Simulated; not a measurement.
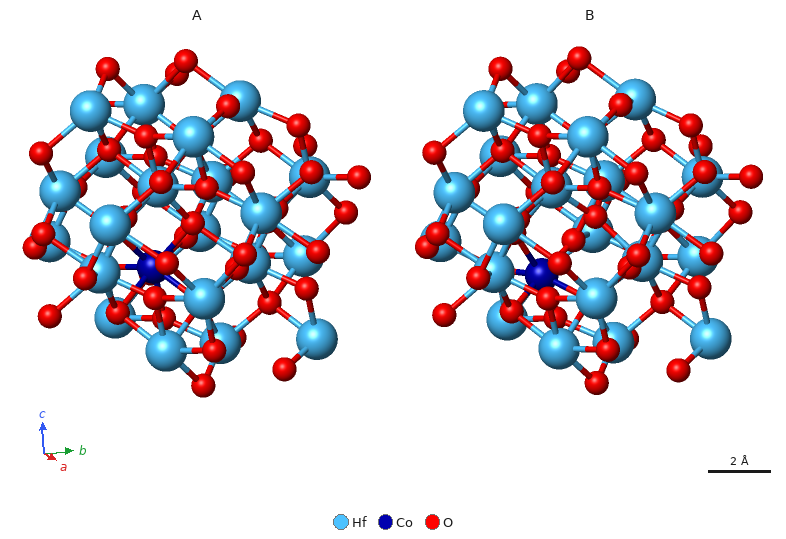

Two geometries of a defect cell of composition Hf31CoO64 (cell charge +1), drawn at one scale. One is the start of a relaxation, the other its converged end. The picture is a ball-and-stick view of the atoms within 5.8 Å of the atom that moves most (axes of the cell of the calculation (origin shifted)), seen slightly off an axis.

Computed with DFT, PBEsol, PAW, plane waves. (plane-wave cutoff 420 eV; k-point mesh 1 × 1 × 1; mesh shifted by (0.25, 0.25, 0.25); no spin polarisation; atoms relaxed in a fixed cell; force threshold 0.03 eV/Å; at most 80 steps)

Q: Which of the two is the end point?

A: Structure B is the relaxed one. The largest move is that of an O atom, 0.41 Å along [1 1 1]. Largest moves by element: O 0.41 Å, Co 0.36 Å, Hf 0.12 Å. The cell doesn't change. Near-neighbour distances that change, for instance: Co–O 2.164 → 2.920 Å, Co–O 2.143 → 1.825 Å, Hf–O 2.032 → 2.324 Å, Co–O 2.081 → 1.794 Å. Bonds break, among them: Co–O (2.16 → 2.92 Å). Bond angles that change, for instance: Hf–O–Co 108.9° → 127.3°, O–Co–O 118.7° → 101.3°, O–Co–O 145.6° → 161.7°. Over 10 geometry steps the energy falls by 2.270 eV per cell of the calculation. The largest force component goes from 1.9 to 0.014 eV/Å. Cost: 15 s on 1 × NVIDIA GB200 with 8 threads of Arm Neoverse-V2, peak memory 2.1 GiB.

Limits of the set-up: an element that often carries a moment was run without spin polarisation; the cell is charged, on a uniform background, and energies carry no finite-size correction.
